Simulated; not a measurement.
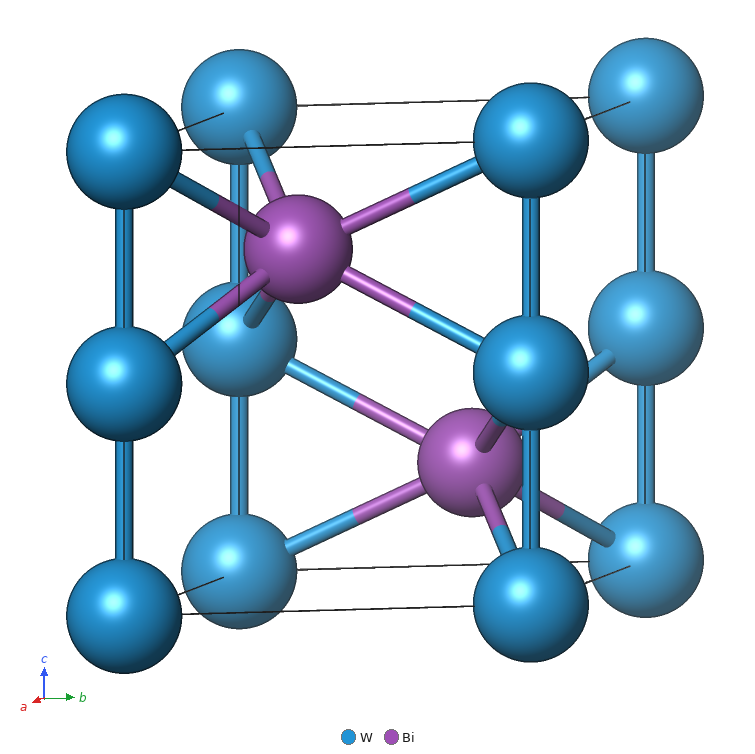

The image is a ball-and-stick drawing of a crystal, viewed slightly off an axis. The lines enclose the conventional unit cell; boundary atoms appear with their images.

BiW, nickel arsenide (NiAs) type, space group P6_3/mmc (No. 194), a = 4.626 Å, b = 4.626 Å, c = 5.153 Å, α = 90.00°, β = 90.00°, γ = 120.00°. The structure comes from a structure type filled with these elements by a generator (whether the compound takes this form wasn't checked). Earlier steps of the study, as a rule a relaxation of our own, may have changed the cell and positions, so they can lie some per cent off the listed ones. An electronic-structure calculation with the program was run on it.

This one geometry was computed with an electronic-structure code (DFT, plane waves, PAW) at four levels of theory: r2SCAN, LDA, PBE with spin-orbit coupling and PBEsol.

Which level gives the highest pressure at this volume, and what does that say about its equilibrium volume?

Highest: PBE with spin-orbit coupling (0.2 GPa), which points to the largest equilibrium volume. Lowest, with the smallest volume: LDA (-7.2 GPa). Levels within 0.5 GPa of each other can't be told apart.

How does the band gap change with the level of theory?

All levels give a metal.

Collect the results in a table.

| level | cutoff (eV) | k-mesh of the run's cell | gap (eV) | pressure (GPa) |
| --- | --- | --- | --- | --- |
| r2SCAN | 500 | 10×10×6 | metal | -2.5 |
| LDA | 420 | 10×10×6 | metal | -7.2 |
| PBE with spin-orbit coupling | 420 | 10×10×6 | metal | 0.2 |
| PBEsol | 420 | 10×10×6 | metal | -4.7 |

Gaps are taken on the k-mesh, the band path or extra points of each run.

Wall time of the runs with 4 atoms in the input: PBEsol single point, 6.1 s; LDA single point, 6.5 s; r2SCAN single point, 16 s; PBE single point with spin-orbit coupling, 55 s. They ran on 2 threads of Arm Neoverse V2. Launch command: `dft run input.yaml --threads 2 --pin off --max-ram 2662MiB --backend cpu --events-out ev --progress --plain --runs-dir out`. The times give a sense of scale, and aren't a controlled comparison. The hosts were shared with other jobs. The program was a development build.
